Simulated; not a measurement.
Run report: ZnH4O2, molecular dynamics (part 1 of 3)

ZnH4O2, computed with RKS r2SCAN/def2-SVP.

It belongs to a series of runs on one base structure; here: dynamics from the highest image of the converged band.

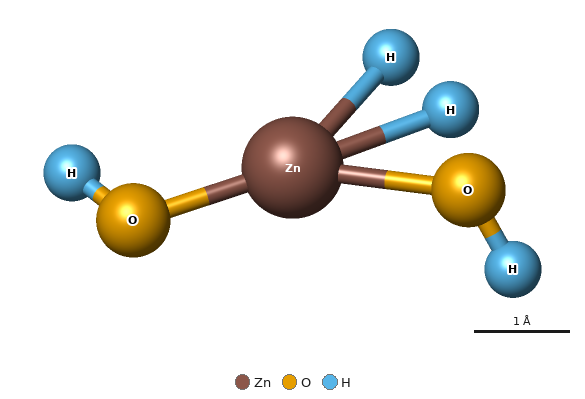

*The input geometry (ball-and-stick view, seen at a tilt). Sticks mark near contacts.*

The input
```yaml
crystal:
  periodic: [false, false, false]
  atoms:
    - { symbol: Zn, position_ang: [0.294692, -0.19095, -0.006987] }
    - { symbol: O, position_ang: [-0.04178, 0.208701, 1.853732] }
    - { symbol: H, position_ang: [-0.719501, -0.260938, 2.362838] }
    - { symbol: O, position_ang: [-0.368686, -0.264841, -1.653969] }
    - { symbol: H, position_ang: [0.267632, -0.544228, -2.323558] }
    - { symbol: H, position_ang: [1.816875, -0.628616, 0.971073] }
    - { symbol: H, position_ang: [1.128869, -0.359726, 1.624672] }
basis:
  gaussian: { orbitals: def2-SVP }
hamiltonian:
  xc: r2scan
md:
  timestep: 0.5
  n_steps: 200
  ensemble: nve
  temperature: 300.0
  initial_velocities: maxwell_boltzmann
  seed: 11034
```

Hardware: 2 threads of Intel Xeon (Sapphire Rapids), 32 GiB of memory available, shared host.

Launch command:
```bash
dft run input.yaml --threads 2 --pin off --max-ram 3072MiB --backend cpu --events-out ev --progress --plain --runs-dir out
```

Log
```
Engine: dft, x86_64-unknown-linux-gnu
Functional definition: r2SCAN
  parameter k0 = 0.174
  parameter k1 = 0.065
  parameter a1 = 4.9479
  exchange = r2scan_x(k0 = k0, k1 = k1, a1 = a1)
  correlation = r2scan_c
876 factors; their error is unknown
mean field evaluation 1: about -52553.4580 eV, gradient 8.4e1 eV
mean field evaluation 2: about -52472.0379 eV, gradient 2.0e2 eV
mean field evaluation 4: about -52564.3585 eV, gradient 2.5e1 eV
mean field evaluation 8: about -52565.4942 eV, gradient 4.6e-2 eV
mean field evaluation 16: about -52565.4580 eV, gradient 2.6e-5 eV
mean field -52565.45801182 eV, -1931.7449517873 hartree, gradient 2.6e-5 eV, S^2 0.000000; 0 other end points of the search recorded, 0 dependent functions left out
the calculation of the forces begins
reference -52565.45802651 eV, -1931.7449523270 hartree; 25, 25 occupied and 54, 54 virtual orbitals, 876 factors
md step     0: t =     0.00 fs  T =   300.0 K  F+E_penalty+E_count = -52565.45801182 eV  E_kin = 0.193890 eV  conserved = -52565.26412182 eV  (26 SCF iters)
these checks for a lower state are left out or cut short: starts, cluster_reference, orbital_swaps, neighbouring_geometries, increment
876 factors; their error is unknown
mean field -52565.45575053 eV, -1931.7448686862 hartree, gradient 1.7e-5 eV, S^2 0.000000; 0 other end points of the search recorded, 0 dependent functions left out
the calculation of the forces begins
reference -52565.45576523 eV, -1931.7448692264 hartree; 25, 25 occupied and 54, 54 virtual orbitals, 876 factors
md step     1: t =     0.50 fs  T =   296.6 K  F+E_penalty+E_count = -52565.45575053 eV  E_kin = 0.191673 eV  conserved = -52565.26407723 eV  (29 SCF iters)
[... from here on the SCF iterations and repeated set-up lines of each step are left out, up to the last step ...]
md step     2: t =     1.00 fs  T =   286.9 K  F+E_penalty+E_count = -52565.44934427 eV  E_kin = 0.185408 eV  conserved = -52565.26393591 eV  (28 SCF iters)
md step     3: t =     1.50 fs  T =   274.3 K  F+E_penalty+E_count = -52565.44104824 eV  E_kin = 0.177280 eV  conserved = -52565.26376801 eV  (28 SCF iters)
md step     4: t =     2.00 fs  T =   262.9 K  F+E_penalty+E_count = -52565.43353932 eV  E_kin = 0.169896 eV  conserved = -52565.26364346 eV  (29 SCF iters)
md step     5: t =     2.50 fs  T =   255.6 K  F+E_penalty+E_count = -52565.42880591 eV  E_kin = 0.165197 eV  conserved = -52565.26360866 eV  (30 SCF iters)
md step     6: t =     3.00 fs  T =   253.3 K  F+E_penalty+E_count = -52565.42741254 eV  E_kin = 0.163740 eV  conserved = -52565.26367300 eV  (28 SCF iters)
md step     7: t =     3.50 fs  T =   254.6 K  F+E_penalty+E_count = -52565.42834655 eV  E_kin = 0.164538 eV  conserved = -52565.26380830 eV  (29 SCF iters)
md step     8: t =     4.00 fs  T =   256.1 K  F+E_penalty+E_count = -52565.42948049 eV  E_kin = 0.165527 eV  conserved = -52565.26395330 eV  (29 SCF iters)
md step     9: t =     4.50 fs  T =   254.5 K  F+E_penalty+E_count = -52565.42854680 eV  E_kin = 0.164513 eV  conserved = -52565.26403389 eV  (29 SCF iters)
md step    10: t =     5.00 fs  T =   248.1 K  F+E_penalty+E_count = -52565.42431112 eV  E_kin = 0.160318 eV  conserved = -52565.26399278 eV  (29 SCF iters)
md step    11: t =     5.50 fs  T =   237.7 K  F+E_penalty+E_count = -52565.41743657 eV  E_kin = 0.153607 eV  conserved = -52565.26382922 eV  (29 SCF iters)
md step    12: t =     6.00 fs  T =   227.2 K  F+E_penalty+E_count = -52565.41046069 eV  E_kin = 0.146844 eV  conserved = -52565.26361621 eV  (29 SCF iters)
md step    13: t =     6.50 fs  T =   221.5 K  F+E_penalty+E_count = -52565.40665586 eV  E_kin = 0.143186 eV  conserved = -52565.26346942 eV  (30 SCF iters)
md step    14: t =     7.00 fs  T =   224.0 K  F+E_penalty+E_count = -52565.40827231 eV  E_kin = 0.144799 eV  conserved = -52565.26347347 eV  (30 SCF iters)
md step    15: t =     7.50 fs  T =   234.6 K  F+E_penalty+E_count = -52565.41526760 eV  E_kin = 0.151648 eV  conserved = -52565.26361967 eV  (30 SCF iters)
md step    16: t =     8.00 fs  T =   250.1 K  F+E_penalty+E_count = -52565.42543106 eV  E_kin = 0.161618 eV  conserved = -52565.26381266 eV  (30 SCF iters)
md step    17: t =     8.50 fs  T =   265.9 K  F+E_penalty+E_count = -52565.43581019 eV  E_kin = 0.171871 eV  conserved = -52565.26393942 eV  (27 SCF iters)
md step    18: t =     9.00 fs  T =   279.3 K  F+E_penalty+E_count = -52565.44442923 eV  E_kin = 0.180490 eV  conserved = -52565.26393968 eV  (30 SCF iters)
md step    19: t =     9.50 fs  T =   290.0 K  F+E_penalty+E_count = -52565.45124382 eV  E_kin = 0.187416 eV  conserved = -52565.26382743 eV  (30 SCF iters)
md step    20: t =    10.00 fs  T =   300.6 K  F+E_penalty+E_count = -52565.45796296 eV  E_kin = 0.194295 eV  conserved = -52565.26366798 eV  (30 SCF iters)
md step    21: t =    10.50 fs  T =   314.9 K  F+E_penalty+E_count = -52565.46706134 eV  E_kin = 0.203524 eV  conserved = -52565.26353747 eV  (30 SCF iters)
md step    22: t =    11.00 fs  T =   335.9 K  F+E_penalty+E_count = -52565.48058441 eV  E_kin = 0.217092 eV  conserved = -52565.26349285 eV  (30 SCF iters)
md step    23: t =    11.50 fs  T =   364.7 K  F+E_penalty+E_count = -52565.49924363 eV  E_kin = 0.235689 eV  conserved = -52565.26355460 eV  (30 SCF iters)
md step    24: t =    12.00 fs  T =   399.8 K  F+E_penalty+E_count = -52565.52208711 eV  E_kin = 0.258385 eV  conserved = -52565.26370229 eV  (29 SCF iters)
md step    25: t =    12.50 fs  T =   437.8 K  F+E_penalty+E_count = -52565.54683189 eV  E_kin = 0.282954 eV  conserved = -52565.26387817 eV  (30 SCF iters)
md step    26: t =    13.00 fs  T =   474.7 K  F+E_penalty+E_count = -52565.57078483 eV  E_kin = 0.306781 eV  conserved = -52565.26400354 eV  (28 SCF iters)
md step    27: t =    13.50 fs  T =   507.6 K  F+E_penalty+E_count = -52565.59207202 eV  E_kin = 0.328061 eV  conserved = -52565.26401094 eV  (29 SCF iters)
md step    28: t =    14.00 fs  T =   536.5 K  F+E_penalty+E_count = -52565.61065442 eV  E_kin = 0.346768 eV  conserved = -52565.26388685 eV  (29 SCF iters)
md step    29: t =    14.50 fs  T =   564.4 K  F+E_penalty+E_count = -52565.62849104 eV  E_kin = 0.364795 eV  conserved = -52565.26369635 eV  (29 SCF iters)
md step    30: t =    15.00 fs  T =   595.6 K  F+E_penalty+E_count = -52565.64851081 eV  E_kin = 0.384952 eV  conserved = -52565.26355858 eV  (29 SCF iters)
md step    31: t =    15.50 fs  T =   633.2 K  F+E_penalty+E_count = -52565.67280748 eV  E_kin = 0.409237 eV  conserved = -52565.26357047 eV  (29 SCF iters)
md step    32: t =    16.00 fs  T =   676.9 K  F+E_penalty+E_count = -52565.70119751 eV  E_kin = 0.437463 eV  conserved = -52565.26373466 eV  (30 SCF iters)
md step    33: t =    16.50 fs  T =   722.9 K  F+E_penalty+E_count = -52565.73119040 eV  E_kin = 0.467233 eV  conserved = -52565.26395715 eV  (29 SCF iters)
md step    34: t =    17.00 fs  T =   766.3 K  F+E_penalty+E_count = -52565.75939958 eV  E_kin = 0.495282 eV  conserved = -52565.26411738 eV  (28 SCF iters)
md step    35: t =    17.50 fs  T =   803.4 K  F+E_penalty+E_count = -52565.78337490 eV  E_kin = 0.519230 eV  conserved = -52565.26414517 eV  (29 SCF iters)
md step    36: t =    18.00 fs  T =   833.5 K  F+E_penalty+E_count = -52565.80270664 eV  E_kin = 0.538659 eV  conserved = -52565.26404733 eV  (27 SCF iters)
md step    37: t =    18.50 fs  T =   858.8 K  F+E_penalty+E_count = -52565.81895088 eV  E_kin = 0.555064 eV  conserved = -52565.26388666 eV  (29 SCF iters)
md step    38: t =    19.00 fs  T =   883.4 K  F+E_penalty+E_count = -52565.83466779 eV  E_kin = 0.570926 eV  conserved = -52565.26374176 eV  (29 SCF iters)
md step    39: t =    19.50 fs  T =   910.6 K  F+E_penalty+E_count = -52565.85217650 eV  E_kin = 0.588501 eV  conserved = -52565.26367571 eV  (30 SCF iters)
md step    40: t =    20.00 fs  T =   942.0 K  F+E_penalty+E_count = -52565.87254427 eV  E_kin = 0.608828 eV  conserved = -52565.26371648 eV  (29 SCF iters)
md step    41: t =    20.50 fs  T =   976.8 K  F+E_penalty+E_count = -52565.89512904 eV  E_kin = 0.631279 eV  conserved = -52565.26385038 eV  (28 SCF iters)
md step    42: t =    21.00 fs  T =  1011.6 K  F+E_penalty+E_count = -52565.91779269 eV  E_kin = 0.653768 eV  conserved = -52565.26402508 eV  (29 SCF iters)
md step    43: t =    21.50 fs  T =  1042.2 K  F+E_penalty+E_count = -52565.93773079 eV  E_kin = 0.673566 eV  conserved = -52565.26416505 eV  (29 SCF iters)
md step    44: t =    22.00 fs  T =  1065.2 K  F+E_penalty+E_count = -52565.95266346 eV  E_kin = 0.688462 eV  conserved = -52565.26420122 eV  (28 SCF iters)
md step    45: t =    22.50 fs  T =  1079.7 K  F+E_penalty+E_count = -52565.96190704 eV  E_kin = 0.697797 eV  conserved = -52565.26410985 eV  (29 SCF iters)
md step    46: t =    23.00 fs  T =  1087.4 K  F+E_penalty+E_count = -52565.96673797 eV  E_kin = 0.702802 eV  conserved = -52565.26393625 eV  (28 SCF iters)
md step    47: t =    23.50 fs  T =  1092.2 K  F+E_penalty+E_count = -52565.96968982 eV  E_kin = 0.705906 eV  conserved = -52565.26378406 eV  (29 SCF iters)
md step    48: t =    24.00 fs  T =  1097.4 K  F+E_penalty+E_count = -52565.97300419 eV  E_kin = 0.709252 eV  conserved = -52565.26375197 eV  (29 SCF iters)
md step    49: t =    24.50 fs  T =  1103.7 K  F+E_penalty+E_count = -52565.97717413 eV  E_kin = 0.713312 eV  conserved = -52565.26386216 eV  (28 SCF iters)
md step    50: t =    25.00 fs  T =  1108.7 K  F+E_penalty+E_count = -52565.98060756 eV  E_kin = 0.716561 eV  conserved = -52565.26404694 eV  (28 SCF iters)
md step    51: t =    25.50 fs  T =  1108.5 K  F+E_penalty+E_count = -52565.98063543 eV  E_kin = 0.716441 eV  conserved = -52565.26419442 eV  (29 SCF iters)
md step    52: t =    26.00 fs  T =  1100.0 K  F+E_penalty+E_count = -52565.97515848 eV  E_kin = 0.710933 eV  conserved = -52565.26422571 eV  (29 SCF iters)
md step    53: t =    26.50 fs  T =  1082.6 K  F+E_penalty+E_count = -52565.96383296 eV  E_kin = 0.699698 eV  conserved = -52565.26413475 eV  (28 SCF iters)
md step    54: t =    27.00 fs  T =  1058.7 K  F+E_penalty+E_count = -52565.94819211 eV  E_kin = 0.684220 eV  conserved = -52565.26397181 eV  (29 SCF iters)
md step    55: t =    27.50 fs  T =  1032.1 K  F+E_penalty+E_count = -52565.93088340 eV  E_kin = 0.667076 eV  conserved = -52565.26380780 eV  (26 SCF iters)
md step    56: t =    28.00 fs  T =  1007.0 K  F+E_penalty+E_count = -52565.91454075 eV  E_kin = 0.650832 eV  conserved = -52565.26370890 eV  (28 SCF iters)
md step    57: t =    28.50 fs  T =   985.7 K  F+E_penalty+E_count = -52565.90075562 eV  E_kin = 0.637047 eV  conserved = -52565.26370879 eV  (29 SCF iters)
md step    58: t =    29.00 fs  T =   968.2 K  F+E_penalty+E_count = -52565.88954447 eV  E_kin = 0.625746 eV  conserved = -52565.26379897 eV  (29 SCF iters)
md step    59: t =    29.50 fs  T =   952.4 K  F+E_penalty+E_count = -52565.87945710 eV  E_kin = 0.615514 eV  conserved = -52565.26394261 eV  (29 SCF iters)
md step    60: t =    30.00 fs  T =   934.8 K  F+E_penalty+E_count = -52565.86821629 eV  E_kin = 0.604145 eV  conserved = -52565.26407112 eV  (29 SCF iters)
md step    61: t =    30.50 fs  T =   912.4 K  F+E_penalty+E_count = -52565.85380565 eV  E_kin = 0.589695 eV  conserved = -52565.26411022 eV  (29 SCF iters)
md step    62: t =    31.00 fs  T =   884.4 K  F+E_penalty+E_count = -52565.83561805 eV  E_kin = 0.571599 eV  conserved = -52565.26401885 eV  (29 SCF iters)
md step    63: t =    31.50 fs  T =   852.9 K  F+E_penalty+E_count = -52565.81507346 eV  E_kin = 0.551254 eV  conserved = -52565.26381915 eV  (29 SCF iters)
md step    64: t =    32.00 fs  T =   822.6 K  F+E_penalty+E_count = -52565.79525594 eV  E_kin = 0.531658 eV  conserved = -52565.26359797 eV  (29 SCF iters)
md step    65: t =    32.50 fs  T =   798.5 K  F+E_penalty+E_count = -52565.77956208 eV  E_kin = 0.516095 eV  conserved = -52565.26346717 eV  (29 SCF iters)
md step    66: t =    33.00 fs  T =   783.7 K  F+E_penalty+E_count = -52565.77001354 eV  E_kin = 0.506526 eV  conserved = -52565.26348751 eV  (29 SCF iters)
md step    67: t =    33.50 fs  T =   777.8 K  F+E_penalty+E_count = -52565.76632083 eV  E_kin = 0.502691 eV  conserved = -52565.26362986 eV  (29 SCF iters)
md step    68: t =    34.00 fs  T =   777.5 K  F+E_penalty+E_count = -52565.76629671 eV  E_kin = 0.502494 eV  conserved = -52565.26380317 eV  (29 SCF iters)
md step    69: t =    34.50 fs  T =   778.8 K  F+E_penalty+E_count = -52565.76725894 eV  E_kin = 0.503351 eV  conserved = -52565.26390819 eV  (29 SCF iters)
md step    70: t =    35.00 fs  T =   779.3 K  F+E_penalty+E_count = -52565.76754769 eV  E_kin = 0.503652 eV  conserved = -52565.26389618 eV  (30 SCF iters)
md step    71: t =    35.50 fs  T =   779.0 K  F+E_penalty+E_count = -52565.76728101 eV  E_kin = 0.503491 eV  conserved = -52565.26379024 eV  (30 SCF iters)
md step    72: t =    36.00 fs  T =   780.4 K  F+E_penalty+E_count = -52565.76805651 eV  E_kin = 0.504405 eV  conserved = -52565.26365186 eV  (30 SCF iters)
md step    73: t =    36.50 fs  T =   786.7 K  F+E_penalty+E_count = -52565.77201156 eV  E_kin = 0.508465 eV  conserved = -52565.26354670 eV  (26 SCF iters)
md step    74: t =    37.00 fs  T =   800.4 K  F+E_penalty+E_count = -52565.78079529 eV  E_kin = 0.517277 eV  conserved = -52565.26351847 eV  (29 SCF iters)
md step    75: t =    37.50 fs  T =   822.0 K  F+E_penalty+E_count = -52565.79484471 eV  E_kin = 0.531263 eV  conserved = -52565.26358204 eV  (29 SCF iters)
md step    76: t =    38.00 fs  T =   850.1 K  F+E_penalty+E_count = -52565.81315027 eV  E_kin = 0.549433 eV  conserved = -52565.26371698 eV  (29 SCF iters)
md step    77: t =    38.50 fs  T =   881.5 K  F+E_penalty+E_count = -52565.83357252 eV  E_kin = 0.569698 eV  conserved = -52565.26387460 eV  (28 SCF iters)
md step    78: t =    39.00 fs  T =   912.3 K  F+E_penalty+E_count = -52565.85361204 eV  E_kin = 0.589620 eV  conserved = -52565.26399181 eV  (29 SCF iters)
md step    79: t =    39.50 fs  T =   939.8 K  F+E_penalty+E_count = -52565.87138825 eV  E_kin = 0.607370 eV  conserved = -52565.26401812 eV  (29 SCF iters)
md step    80: t =    40.00 fs  T =   963.1 K  F+E_penalty+E_count = -52565.88640695 eV  E_kin = 0.622462 eV  conserved = -52565.26394445 eV  (29 SCF iters)
md step    81: t =    40.50 fs  T =   983.9 K  F+E_penalty+E_count = -52565.89968964 eV  E_kin = 0.635873 eV  conserved = -52565.26381659 eV  (29 SCF iters)
md step    82: t =    41.00 fs  T =  1004.7 K  F+E_penalty+E_count = -52565.91306849 eV  E_kin = 0.649350 eV  conserved = -52565.26371857 eV  (29 SCF iters)
md step    83: t =    41.50 fs  T =  1027.7 K  F+E_penalty+E_count = -52565.92792556 eV  E_kin = 0.664201 eV  conserved = -52565.26372454 eV  (28 SCF iters)
md step    84: t =    42.00 fs  T =  1052.5 K  F+E_penalty+E_count = -52565.94410830 eV  E_kin = 0.680261 eV  conserved = -52565.26384691 eV  (28 SCF iters)
md step    85: t =    42.50 fs  T =  1076.5 K  F+E_penalty+E_count = -52565.95977413 eV  E_kin = 0.695750 eV  conserved = -52565.26402436 eV  (28 SCF iters)
md step    86: t =    43.00 fs  T =  1095.7 K  F+E_penalty+E_count = -52565.97232179 eV  E_kin = 0.708160 eV  conserved = -52565.26416159 eV  (28 SCF iters)
md step    87: t =    43.50 fs  T =  1107.3 K  F+E_penalty+E_count = -52565.97981152 eV  E_kin = 0.715619 eV  conserved = -52565.26419217 eV  (28 SCF iters)
md step    88: t =    44.00 fs  T =  1110.7 K  F+E_penalty+E_count = -52565.98196749 eV  E_kin = 0.717858 eV  conserved = -52565.26410924 eV  (28 SCF iters)
md step    89: t =    44.50 fs  T =  1108.3 K  F+E_penalty+E_count = -52565.98026657 eV  E_kin = 0.716307 eV  conserved = -52565.26395960 eV  (28 SCF iters)
md step    90: t =    45.00 fs  T =  1103.8 K  F+E_penalty+E_count = -52565.97720615 eV  E_kin = 0.713394 eV  conserved = -52565.26381236 eV  (28 SCF iters)
md step    91: t =    45.50 fs  T =  1100.9 K  F+E_penalty+E_count = -52565.97521123 eV  E_kin = 0.711484 eV  conserved = -52565.26372676 eV  (28 SCF iters)
md step    92: t =    46.00 fs  T =  1101.6 K  F+E_penalty+E_count = -52565.97568704 eV  E_kin = 0.711954 eV  conserved = -52565.26373264 eV  (26 SCF iters)
md step    93: t =    46.50 fs  T =  1105.8 K  F+E_penalty+E_count = -52565.97852748 eV  E_kin = 0.714702 eV  conserved = -52565.26382591 eV  (28 SCF iters)
md step    94: t =    47.00 fs  T =  1111.3 K  F+E_penalty+E_count = -52565.98219146 eV  E_kin = 0.718225 eV  conserved = -52565.26396674 eV  (28 SCF iters)
md step    95: t =    47.50 fs  T =  1114.4 K  F+E_penalty+E_count = -52565.98433936 eV  E_kin = 0.720246 eV  conserved = -52565.26409317 eV  (28 SCF iters)
md step    96: t =    48.00 fs  T =  1112.0 K  F+E_penalty+E_count = -52565.98282424 eV  E_kin = 0.718682 eV  conserved = -52565.26414237 eV  (28 SCF iters)
md step    97: t =    48.50 fs  T =  1102.6 K  F+E_penalty+E_count = -52565.97669628 eV  E_kin = 0.712619 eV  conserved = -52565.26407746 eV  (28 SCF iters)
md step    98: t =    49.00 fs  T =  1087.5 K  F+E_penalty+E_count = -52565.96677026 eV  E_kin = 0.702853 eV  conserved = -52565.26391721 eV  (28 SCF iters)
md step    99: t =    49.50 fs  T =  1070.1 K  F+E_penalty+E_count = -52565.95534229 eV  E_kin = 0.691605 eV  conserved = -52565.26373681 eV  (28 SCF iters)
md step   100: t =    50.00 fs  T =  1054.3 K  F+E_penalty+E_count = -52565.94504673 eV  E_kin = 0.681414 eV  conserved = -52565.26363316 eV  (27 SCF iters)
md step   101: t =    50.50 fs  T =  1042.5 K  F+E_penalty+E_count = -52565.93740550 eV  E_kin = 0.673743 eV  conserved = -52565.26366224 eV  (28 SCF iters)
md step   102: t =    51.00 fs  T =  1033.9 K  F+E_penalty+E_count = -52565.93199149 eV  E_kin = 0.668194 eV  conserved = -52565.26379701 eV  (28 SCF iters)
md step   103: t =    51.50 fs  T =  1025.6 K  F+E_penalty+E_count = -52565.92681858 eV  E_kin = 0.662872 eV  conserved = -52565.26394621 eV  (28 SCF iters)
md step   104: t =    52.00 fs  T =  1014.5 K  F+E_penalty+E_count = -52565.91970000 eV  E_kin = 0.655684 eV  conserved = -52565.26401622 eV  (29 SCF iters)
md step   105: t =    52.50 fs  T =   999.0 K  F+E_penalty+E_count = -52565.90964435 eV  E_kin = 0.645675 eV  conserved = -52565.26396951 eV  (29 SCF iters)
md step   106: t =    53.00 fs  T =   980.3 K  F+E_penalty+E_count = -52565.89743286 eV  E_kin = 0.633597 eV  conserved = -52565.26383581 eV  (29 SCF iters)
md step   107: t =    53.50 fs  T =   961.6 K  F+E_penalty+E_count = -52565.88518160 eV  E_kin = 0.621498 eV  conserved = -52565.26368367 eV  (29 SCF iters)
```

Time and hardware: the r2SCAN/def2-SVP dynamics run behind this (7 atoms in its input) took 4.1 min (wall time) on 2 threads of Intel Xeon Platinum 8488C (Sapphire Rapids). The machine was shared, and the program was a development build.
